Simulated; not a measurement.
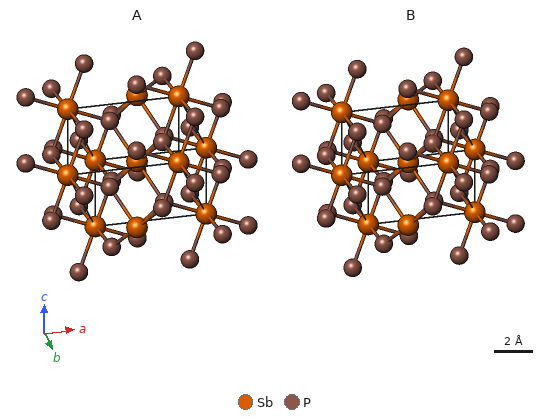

Two geometries of a crystal of SbP2 (built on the rutile_136 type) (coarse preliminary run), drawn at one scale. One is the start of a relaxation, the other its converged end. The picture is a ball-and-stick view of the cell of the calculation, seen from a free direction.

These are results of an electronic-structure code, DFT PBE, scalar-relativistic, plane waves, PAW, not measurements. Set-up: plane-wave cutoff 420 eV; k-point mesh 4 × 4 × 4; occupations gaussian; smearing width 0.1 eV; no spin polarisation; cell and atoms relaxed; force threshold 0.04 eV/Å; at most 70 steps.

**Which of the two is the end point?**

Structure A is the relaxed one. Case: rutile type (P4_2/mnm, No. 136). The largest moves relative to the cell, 0.020 Å, are those of P atoms. Sb stays in place. The volume changes by +14.0 %, with a = b 5.903 → 6.144 Å (+4.1 %), c 3.802 → 4.002 Å (+5.3 %). Near-neighbour distances that change, for instance: P–Sb 2.498 → 2.629 Å, P–Sb 2.555 → 2.639 Å. The space group stays P4_2/mnm (No. 136). Over 2 accepted moves (4 points after the start) the energy falls by 100 meV per atom. The largest force component goes from 0.48 to 0.011 eV/Å. Pressure: 11.09 GPa at the start and 0.07 GPa at the end. At 2 points the geometry stayed and the basis and grid were re-selected for the new cell (energy shift of 0.9 meV per atom at most each time). The run took 17 s on 1 thread of Intel(R) Xeon(R) 6975P-C (Granite Rapids), on a shared host, peak memory 0.45 GiB.

Limits of the set-up: the k-point mesh is coarse for a cell with partly filled bands.
